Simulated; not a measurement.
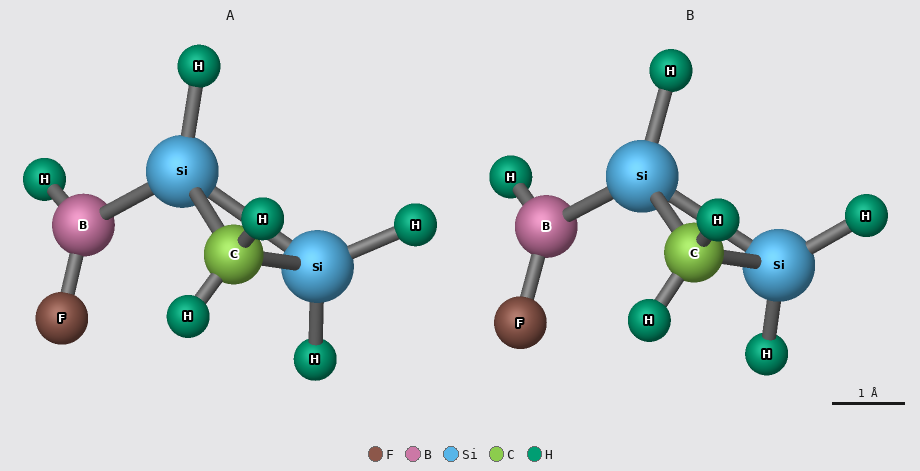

Two geometries of CH₆BFSi₂ (coarse preliminary run), drawn at one scale. One is the start of a relaxation, the other its converged end. The picture is a ball-and-stick view, seen at a tilt.

Theory: RKS PBE-D4/def2-SVP. Settings: force threshold 0.03 eV/Å; at most 200 steps.

Question: Which of the two is the end point?

Answer: Structure A is the relaxed one. The start comes from a force field. The atom that moves furthest after the best rigid fit is an H atom (0.24 Å). By element the largest moves are H 0.24 Å, F 0.15 Å, C 0.09 Å, B 0.08 Å, Si 0.07 Å. Near-neighbour distances that change, for instance: C–Si 1.800 → 1.932 Å, B–Si 1.917 → 1.990 Å, B–F 1.402 → 1.340 Å, C–Si 1.840 → 1.898 Å. Among the angles between lasting bonds that change: H–Si–H 128.5° → 114.3°, Si–Si–H 107.8° → 116.3°, Si–Si–H 113.4° → 120.3°. Over 6 accepted moves (8 points after the start) the energy falls by 0.517 eV. Largest force component: 2.4 eV/Å at the start, 0.03 eV/Å at the end. The line search rejected the trial steps at points 2, 5 of the run, counted from 0. The run took 11 s on 4 threads of Arm Neoverse V2, with other jobs on the host.
